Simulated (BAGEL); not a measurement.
**CH8Si2 (SMILES [SiH3]C[SiH3]): a chain of runs**

We compute the energy (HF/cc-pVDZ), then the energy (NEVPT2(2,2)/cc-pVDZ), then a single-point energy (CASPT2(2,2)/cc-pVDZ) of CH8Si2. 

The results are computed with BAGEL 1.2.2.

1 further run of the same task is left out (set aside as unsound or not needed).

### Step 1. The system as given

CH8Si2 has 11 atoms, charge 0, and is taken as a singlet. SMILES: `[SiH3]C[SiH3]`. Geometry: relaxed at PBE0-D4/def2-TZVP.

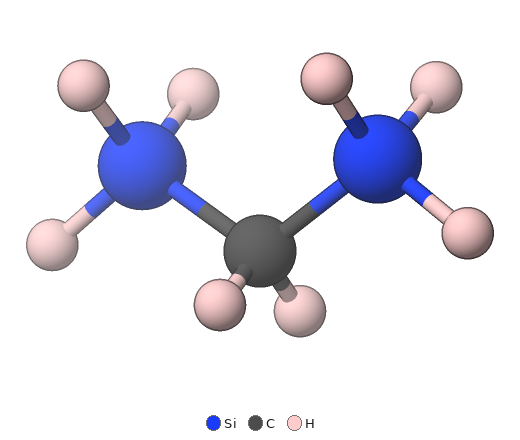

Viewed from a chosen angle; silicon blue, carbon dark grey, hydrogen pink.

### Step 2. A single-point energy at HF/cc-pVDZ (density fitting with svp-jkfit) (run 1)

Input file calc.json:

```json
{ "bagel": [

{
  "title": "molecule",
  "basis": "cc-pvdz.json",
  "df_basis": "svp-jkfit",
  "geometry": [
    { "atom": "Si", "xyz": [ -2.19011699,  1.95533742, -0.65129222 ] },
    { "atom": "C", "xyz": [ -0.54106638, -1.17435140, -0.69084419 ] },
    { "atom": "Si", "xyz": [  2.52312453, -1.23274394,  1.07636910 ] },
    { "atom": "H", "xyz": [ -4.60295710,  1.84588448, -2.09094227 ] },
    { "atom": "H", "xyz": [ -0.55461572,  3.92858944, -1.80572591 ] },
    { "atom": "H", "xyz": [ -2.76612441,  2.71517739,  1.99296375 ] },
    { "atom": "H", "xyz": [ -1.80294990, -2.60332450,  0.11478385 ] },
    { "atom": "H", "xyz": [ -0.18787657, -1.71743979, -2.65649951 ] },
    { "atom": "H", "xyz": [  2.09882432, -0.57517594,  3.77616413 ] },
    { "atom": "H", "xyz": [  4.31246840,  0.63630858, -0.02192082 ] },
    { "atom": "H", "xyz": [  3.71153549, -3.77828062,  0.95707069 ] }
  ]
},
{ "title": "hf" },
{ "title": "print", "file": "orbitals.molden", "orbitals": true }

]}
```

The basis set cc-pVDZ is read from a file made from the Basis Set Exchange's data (not shown).

Started as:

```bash
$ BAGEL_NUM_THREADS=1 BAGEL calc.json > calc.out
```

The log of the run:

```text
* using 1 threads per process

  ===============================================================
  ===============================================================

  *** Geometry ***

  { "atom" : "Si", "xyz" : [     -2.190117,      1.955337,     -0.651292 ] },
  { "atom" : "C", "xyz" : [     -0.541066,     -1.174351,     -0.690844 ] },
  { "atom" : "Si", "xyz" : [      2.523125,     -1.232744,      1.076369 ] },
[... 7 lines of this table left out ...]
  { "atom" : "H", "xyz" : [      3.711535,     -3.778281,      0.957071 ] },

  Number of auxiliary basis functions:      475

  Since a DF basis is specified, we compute 2- and 3-index integrals:
    o Being stored without compression. Storage requirement is 0.031 GB

  Number of basis functions:       90
  Number of electrons      :       42

    * METHOD: MOLECULE                             0.38

  *** RHF ***

  === Nuclear Repulsion ===
   151.5305811864

      * DIIS with orbital gradients will be used.

  === RHF iteration (cc-pvdz.json) ===
      0       -620.26024458          0.01187047           0.08
      1       -620.36377786          0.00560230           0.08
      2       -620.38298051          0.00139218           0.08
[... 7 lines of this table left out ...]
     10       -620.38469546          0.00000000           0.08
    * SCF iteration converged.

    * Permanent dipole moment:
           (    0.127109,     0.275850,     0.162262) a.u.

    * METHOD: HF                                   1.16

    * METHOD: PRINT                                0.02

  ===============================================================
```

It took 1.9 s on 1 thread of Intel Xeon Platinum 8259CL at 2.50GHz (Skylake/Cascade Lake), shared host; peak memory 0.15 GiB.

### Step 3. The energy at NEVPT2(2,2)/cc-pVDZ (density fitting with svp-jkfit) (run 2)

Input file input.json:

```json
{ "bagel" : [

{
  "title" : "molecule",
  "basis" : "cc-pvdz.json",
  "df_basis" : "svp-jkfit",
  "geometry" : [
    { "atom" : "Si", "xyz" : [ -2.19011699,  1.95533742, -0.65129222 ] },
    { "atom" : "C", "xyz" : [ -0.54106638, -1.17435140, -0.69084419 ] },
    { "atom" : "Si", "xyz" : [  2.52312453, -1.23274394,  1.07636910 ] },
    { "atom" : "H", "xyz" : [ -4.60295710,  1.84588448, -2.09094227 ] },
    { "atom" : "H", "xyz" : [ -0.55461572,  3.92858944, -1.80572591 ] },
    { "atom" : "H", "xyz" : [ -2.76612441,  2.71517739,  1.99296375 ] },
    { "atom" : "H", "xyz" : [ -1.80294990, -2.60332450,  0.11478385 ] },
    { "atom" : "H", "xyz" : [ -0.18787657, -1.71743979, -2.65649951 ] },
    { "atom" : "H", "xyz" : [  2.09882432, -0.57517594,  3.77616413 ] },
    { "atom" : "H", "xyz" : [  4.31246840,  0.63630858, -0.02192082 ] },
    { "atom" : "H", "xyz" : [  3.71153549, -3.77828062,  0.95707069 ] }
  ]
},
{
  "title" : "hf"
},
{
  "title" : "nevpt2",
  "nstate" : 1,
  "nact" : 2,
  "nclosed" : 20,
  "active" : [12, 22],
  "maxiter" : 200,
  "natocc" : true,
  "ncore" : 11
},
{
  "title" : "print",
  "file" : "orbitals.molden",
  "orbitals" : true
}

]}
```

The basis set cc-pVDZ is read from a file made from the Basis Set Exchange's data (not shown).

Started as:

```bash
$ BAGEL_NUM_THREADS=1 BAGEL input.json > input.out
```

The log of the run:

```text
* using 1 threads per process

  ===============================================================
  ===============================================================

  *** Geometry ***

  { "atom" : "Si", "xyz" : [     -2.190117,      1.955337,     -0.651292 ] },
  { "atom" : "C", "xyz" : [     -0.541066,     -1.174351,     -0.690844 ] },
  { "atom" : "Si", "xyz" : [      2.523125,     -1.232744,      1.076369 ] },
[... 7 lines of this table left out ...]
  { "atom" : "H", "xyz" : [      3.711535,     -3.778281,      0.957071 ] },

[... 23 lines left out ...]
    * SCF iteration converged.
[... 1 line left out ...]
    * Permanent dipole moment:
[... 28 lines left out ...]
    * Second-order optimization converged. *
[... 9 lines left out ...]
     * ci vector, state   0, <S^2> = 0.0000
       2.     0.9993945887

  === DF-NEVPT2 calculation ===

    * 3-index integral transformation done
    * assembly done

      NEVPT2 correlation energy:   -0.3559870249      0.22

          (+0)     -0.2929460173
          (+0)'    -0.0273151953
          (+1)     -0.0067091963
          (+1)'    -0.0000000000
          (+2)     -0.0011182736
          (-1)     -0.0236781514
          (-1)'     0.0000000000
          (-2)     -0.0042201910

      NEVPT2 total energy:       -620.7435951234

    * METHOD: NEVPT2                               4.71

    * METHOD: PRINT                                0.02

  ===============================================================
```

Wall time 6.6 s (1 thread of Intel Xeon Platinum 8259CL at 2.50GHz (Skylake/Cascade Lake), shared host); peak memory 0.15 GiB.

### Step 4. The energy at CASPT2(2,2)/cc-pVDZ (density fitting with svp-jkfit) (run 3)

Input file input.json:

```json
{ "bagel": [

{
  "title": "molecule",
  "basis": "cc-pvdz.json",
  "df_basis": "svp-jkfit",
  "geometry": [
    { "atom": "Si", "xyz": [    -2.19011699,     1.95533742,    -0.65129222 ] },
    { "atom": "C", "xyz": [    -0.54106638,    -1.17435140,    -0.69084419 ] },
    { "atom": "Si", "xyz": [     2.52312453,    -1.23274394,     1.07636910 ] },
    { "atom": "H", "xyz": [    -4.60295710,     1.84588448,    -2.09094227 ] },
    { "atom": "H", "xyz": [    -0.55461572,     3.92858944,    -1.80572591 ] },
    { "atom": "H", "xyz": [    -2.76612441,     2.71517739,     1.99296375 ] },
    { "atom": "H", "xyz": [    -1.80294990,    -2.60332450,     0.11478385 ] },
    { "atom": "H", "xyz": [    -0.18787657,    -1.71743979,    -2.65649951 ] },
    { "atom": "H", "xyz": [     2.09882432,    -0.57517594,     3.77616413 ] },
    { "atom": "H", "xyz": [     4.31246840,     0.63630858,    -0.02192082 ] },
    { "atom": "H", "xyz": [     3.71153549,    -3.77828062,     0.95707069 ] }
  ]
},

{ "title": "hf" },

{ "title": "casscf", "nstate": 1, "nact": 2, "nclosed": 20, "active": [12, 22], "maxiter": 200, "natocc": true },

{ "title": "print", "file": "orbitals.molden", "orbitals": true },

{ "title": "smith", "method": "caspt2", "ms": true, "xms": true, "sssr": true, "shift": 0.2, "shift_imag": true, "ncore": 11 }

]}
```

The basis set cc-pVDZ is read from a file made from the Basis Set Exchange's data (not shown).

Started as:

```bash
$ BAGEL_NUM_THREADS=1 BAGEL input.json > input.out
```

The log of the run:

```text
* using 1 threads per process

  ===============================================================
  ===============================================================

  *** Geometry ***

  { "atom" : "Si", "xyz" : [     -2.190117,      1.955337,     -0.651292 ] },
  { "atom" : "C", "xyz" : [     -0.541066,     -1.174351,     -0.690844 ] },
  { "atom" : "Si", "xyz" : [      2.523125,     -1.232744,      1.076369 ] },
[... 7 lines of this table left out ...]
  { "atom" : "H", "xyz" : [      3.711535,     -3.778281,      0.957071 ] },

[... 25 lines left out ...]
    * Permanent dipole moment:
[... 37 lines left out ...]
     * ci vector, state   0, <S^2> = 0.0000
[... 20 lines left out ...]
       #      aibj      arbs      arbi      airj      risj      airs      arst      rist         Etot      error   time
[... 10 lines left out ...]
      ------------------------------------------------------------------------------------------------------------------

    * CASPT2 energy : state  0     -620.7426513196
        w/o shift correction       -620.7400945155
        reference weight              0.8755269724

    * METHOD: SMITH                                1.30

  ===============================================================
```

Run time: 7.8 s. Hardware: 1 thread of Intel Xeon Platinum 8259CL at 2.50GHz (Skylake/Cascade Lake), shared host; peak memory 0.18 GiB.

### Step 5. Outcome

| quantity | value |
| --- | --- |
| run 1, HF/cc-pVDZ: total energy | -620.38470 Eh |
| run 1, HF/cc-pVDZ: dipole moment | 0.88 D |
| run 1, HF/cc-pVDZ: HOMO energy | -11.78 eV |
| run 1, HF/cc-pVDZ: LUMO energy | 3.86 eV |
| run 1, HF/cc-pVDZ: HOMO–LUMO gap | 15.64 eV |
| run 2, NEVPT2(2,2)/cc-pVDZ: total energy | -620.74360 Eh |
| run 3, CASPT2(2,2)/cc-pVDZ: total energy | -620.74265 Eh |
